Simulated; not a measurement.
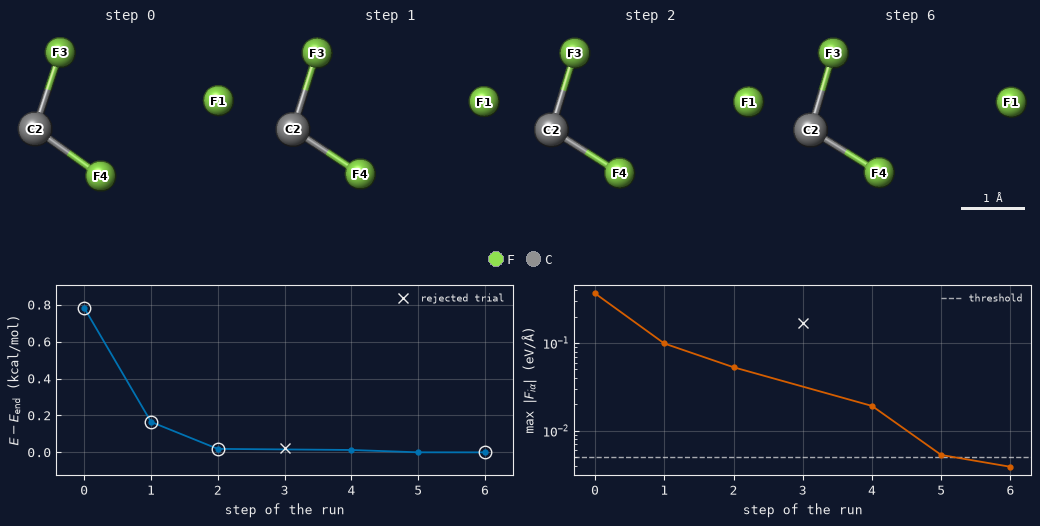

Frames of a relaxation of CF$_{3}$ (multiplicity 2), marked on the history of the run. A ball-and-stick model, seen face on.



Method: UKS PBE0-D4/def2-TZVP. Set-up: force threshold 0.005 eV/Å; at most 200 steps.

Describe the path.

The energy falls by 0.78 kcal/mol in 5 accepted moves (6 points after the start). The largest force component goes from 0.37 to 0.0039 eV/Å. The line search rejected the trial step at point 3 of the run, counted from 0. The atom that moves furthest after the best rigid fit is F1 (0.21 Å). Largest moves by element: F 0.21 Å, C 0.07 Å. Among the angles between lasting bonds that change: F3–C2–F4 107.6° → 105.5°. Cost: 43 s on 2 threads of Arm Neoverse V1, on a shared host. From step 0 to 1: F1 moves most (0.09 Å), energy −0.62 kcal/mol. From step 1 to 2: F1 moves most (0.07 Å), energy −0.15 kcal/mol. From step 2 to 6: F1 moves most (0.04 Å), energy −0.02 kcal/mol.

Limits of the set-up: the start holds two separate molecules, 2.2 Å apart at their closest, whose relative position is a soft coordinate.
